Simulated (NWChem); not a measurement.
**C4H3F3 (SMILES FC1=CCC1(F)F): levels of theory compared**

Aim: a comparison of 4 runs (HF/STO-3G, HF/3-21G, B3LYP/6-31G*) of C4H3F3. 

Program for the calculation: NWChem 7.3.0.

### Step 1. Starting point

C4H3F3: 10 atoms, total charge 0, spin state singlet. As SMILES, `FC1=CCC1(F)F`. Geometry: relaxed at PBE0-D4/def2-TZVP.

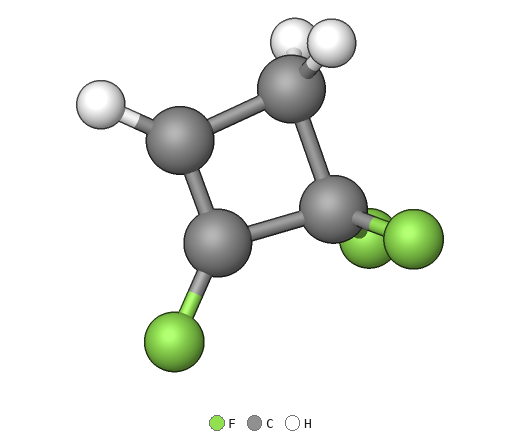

Viewed from a chosen angle; fluorine green, carbon grey, hydrogen white.

### Step 2. Energy and gradient at HF/STO-3G (run 1)

work.nw reads:

```
start work
title "C4H3F3"
memory stack 880 mb heap 220 mb global 1100 mb
charge 0

geometry units angstroms noautosym nocenter noautoz
  F     -1.890600    -1.486000     0.090000
  C     -0.788700    -0.772500     0.093600
  C      0.461100    -0.983700     0.487600
  C      0.920000     0.405800     0.071600
  C     -0.542200     0.628700    -0.379800
  F     -1.208400     1.606400     0.270100
  F     -0.715600     0.855000    -1.699000
  H      0.981300    -1.817000     0.936400
  H      1.228800     1.067900     0.882300
  H      1.637300     0.444000    -0.749900
end

basis spherical bse
  * library STO-3G
end

scf
  thresh 1e-08
  maxiter 80
end

task scf gradient
```

Started as:

```console
$ nwchem work.nw > work.out
```

The log of the run:

```text
[...]
  functions       =    38
[...]
  wavefunction    = RHF
[...]
         Total SCF energy =   -445.417855978068
      One-electron energy =  -1240.248006099651
      Two-electron energy =    482.937827347303
 Nuclear repulsion energy =    311.892322774279
        Time for solution =      2.7s
[...]
                         RHF ENERGY GRADIENTS
    atom               coordinates                        gradient
                 x          y          z           x          y          z
   1 F      -3.572716  -2.808133   0.170075    0.028473   0.019127  -0.000170
   2 C      -1.490427  -1.459813   0.176878   -0.028650   0.029192  -0.018313
   3 C       0.871353  -1.858923   0.921430    0.012507   0.000838   0.002811
   4 C       1.738548   0.766851   0.135304   -0.027898  -0.000610  -0.006748
   5 C      -1.024609   1.188071  -0.717718    0.000262  -0.019589   0.007341
   6 F      -2.283545   3.035656   0.510415    0.015234  -0.023844  -0.017663
   7 F      -1.352288   1.615716  -3.210644    0.002567  -0.004536   0.033109
   8 H       1.854388  -3.433632   1.769539   -0.000694  -0.001019   0.000213
   9 H       2.322095   2.018038   1.667305   -0.001623   0.001370   0.002687
  10 H       3.094048   0.839038  -1.417106   -0.000177  -0.000931  -0.003267
[...]
```

It took 3.9 s on 1 thread of Intel Xeon Platinum 8559C (Emerald Rapids), shared host; peak memory 0.1 GiB.

### Step 3. Energy and gradient at HF/3-21G (run 2)

c4h3f3.nw reads:

```
start c4h3f3
title "C4H3F3 gradient"
memory 2200 mb
geometry units atomic noautosym nocenter noautoz
  F     -3.57271621    -2.80813302     0.17007535
  C     -1.49042699    -1.45981343     0.17687837
  C      0.87135272    -1.85892359     0.92143046
  C      1.73854803     0.76685086     0.13530439
  C     -1.02460950     1.18807081    -0.71771798
  F     -2.28354505     3.03565605     0.51041503
  F     -1.35228801     1.61571584    -3.21064469
  H      1.85438825    -3.43363237     1.76953954
  H      2.32209546     2.01803853     1.66730536
  H      3.09404858     0.83903840    -1.41710562
end
basis spherical bse
  * library 3-21G
end
scf
  thresh 1e-08
  maxiter 80
end
task scf gradient
```

Started as:

```console
$ nwchem c4h3f3.nw > c4h3f3.out
```

The log of the run:

```text
[...]
  functions       =    69
[...]
  wavefunction    = RHF
[...]
         Total SCF energy =   -448.999667637110
      One-electron energy =  -1240.154807902903
      Two-electron energy =    479.262840081217
 Nuclear repulsion energy =    311.892300184577
        Time for solution =      3.3s
[...]
                         RHF ENERGY GRADIENTS
    atom               coordinates                        gradient
                 x          y          z           x          y          z
   1 F      -3.572716  -2.808133   0.170075    0.018477   0.013359  -0.000472
   2 C      -1.490427  -1.459813   0.176878   -0.024074   0.000298  -0.006137
   3 C       0.871353  -1.858924   0.921430    0.009393   0.016668  -0.004013
   4 C       1.738548   0.766851   0.135304   -0.023258  -0.019119   0.001484
   5 C      -1.024610   1.188071  -0.717718   -0.006686   0.002551  -0.002802
   6 F      -2.283545   3.035656   0.510415    0.007032  -0.009755  -0.007869
   7 F      -1.352288   1.615716  -3.210645    0.001500  -0.001321   0.014344
   8 H       1.854388  -3.433632   1.769540    0.006793  -0.010135   0.005573
   9 H       2.322095   2.018039   1.667305    0.003993   0.005933   0.005691
  10 H       3.094049   0.839038  -1.417106    0.006831   0.001522  -0.005799
[...]
```

Wall time 4.5 s (1 thread of Intel Xeon Platinum 8559C (Emerald Rapids), shared host); peak memory 0.1 GiB.

Run 3 isn't shown in full; the table further down has it.

### Step 4. Energy and forces at B3LYP/6-31G(d) (spherical functions) (run 4)

geom.nw reads:

```
start geom
title "C4H3F3"
memory 2200 mb
charge 0

geometry units angstroms noautosym nocenter noautoz
F    -1.890600   -1.486000    0.090000
C    -0.788700   -0.772500    0.093600
C     0.461100   -0.983700    0.487600
C     0.920000    0.405800    0.071600
C    -0.542200    0.628700   -0.379800
F    -1.208400    1.606400    0.270100
F    -0.715600    0.855000   -1.699000
H     0.981300   -1.817000    0.936400
H     1.228800    1.067900    0.882300
H     1.637300    0.444000   -0.749900
end

basis spherical bse
* library 6-31G*
end

dft
xc b3lyp
mult 1
grid fine
convergence energy 1e-08
maxiter 100
mulliken
end

task dft gradient
```

Started as:

```console
$ nwchem geom.nw > geom.out
```

The log of the run:

```text
[...]
          Wavefunction type:  closed shell.
          No. of atoms     :    10
          No. of electrons :    54
[...]
          Charge           :     0
          Spin multiplicity:     1
[...]
          AO basis - number of functions:   104
[...]
              XC Information
              --------------
                         B3LYP Method XC Potential
                     Hartree-Fock (Exact) Exchange  0.200
                        Slater Exchange Functional  0.800 local
                    Becke 1988 Exchange Functional  0.720 non-local
              Lee-Yang-Parr Correlation Functional  0.810
                  VWN I RPA Correlation Functional  0.190 local
[...]
 d= 0,ls=0.0,diis     1   -453.5140050344 -7.65D+02  1.58D-02  1.45D+00     2.5
[...]
 d= 0,ls=0.0,diis    11   -453.6745892721 -8.12D-10  1.71D-07  5.50D-10    23.1
         Total DFT energy =     -453.674589272118
      One electron energy =    -1244.829514157374
           Coulomb energy =      533.577818747670
    Exchange-Corr. energy =      -54.315216636693
 Nuclear repulsion energy =      311.892322774279
[...]
  wavefunction    = closed shell
                         DFT ENERGY GRADIENTS
    atom               coordinates                        gradient
                 x          y          z           x          y          z
   1 F      -3.572716  -2.808133   0.170075    0.011621   0.007710  -0.000033
   2 C      -1.490427  -1.459813   0.176878   -0.000418  -0.003245   0.001148
   3 C       0.871353  -1.858923   0.921430   -0.006434   0.005231  -0.003610
   4 C       1.738548   0.766851   0.135304   -0.005584  -0.002423  -0.000468
   5 C      -1.024609   1.188071  -0.717718   -0.000777   0.001473  -0.000890
   6 F      -2.283545   3.035656   0.510415    0.005030  -0.007142  -0.006035
   7 F      -1.352288   1.615716  -3.210644    0.000871  -0.000805   0.010634
   8 H       1.854388  -3.433632   1.769539   -0.001016   0.001330  -0.000766
   9 H       2.322095   2.018038   1.667305   -0.001270  -0.001603  -0.001421
  10 H       3.094048   0.839038  -1.417106   -0.002023  -0.000528   0.001440
[...]
```

Run time: 29 s. Hardware: 1 thread of Intel Xeon Platinum 8559C (Emerald Rapids), shared host; peak memory 0.12 GiB.

### Step 5. All runs side by side

| run | level | Cartesian functions | iteration cap | energy (Eh) | dipole moment (D) | HOMO energy (eV) | LUMO energy (eV) | wall time |
| --- | --- | --- | --- | --- | --- | --- | --- | --- |
| 1 | HF/STO-3G | no | 80 | -445.417856 | 1.70 | -8.39 | 7.77 | 3.9 s |
| 2 | HF/3-21G | no | 80 | -448.999668 | 3.29 | -10.85 | 3.89 | 4.5 s |
| 3 | B3LYP/6-31G* (Cartesian functions) | yes | 100 | -453.679889 | – | – | – | 30 s |
| 4 | B3LYP/6-31G* (spherical functions) | no | 100 | -453.674589 | 2.32 | -7.41 | -0.07 | 29 s |

### Step 6. What came out

| quantity | value |
| --- | --- |
| run 4: total energy | -453.67459 Eh |
| run 4: dipole moment | 2.32 D |
| run 4: HOMO energy | -7.41 eV |
| run 4: LUMO energy | -0.07 eV |
| run 4: HOMO–LUMO gap | 7.34 eV |
| run 4: largest force on an atom | 0.717 eV/Å |

**Reading.** Over runs 1, 2, 4 the dipole moment (its size) runs from 1.70 D (HF/STO-3G) to 3.29 D (HF/3-21G). Over runs 1, 2, 4 the HOMO–LUMO gap runs from 7.34 eV (B3LYP/6-31G*) to 16.16 eV (HF/STO-3G). The two ends differ in method and basis. In run 1 the basis is minimal, so the values are rough. All runs together took 67 s, the longest 30 s.
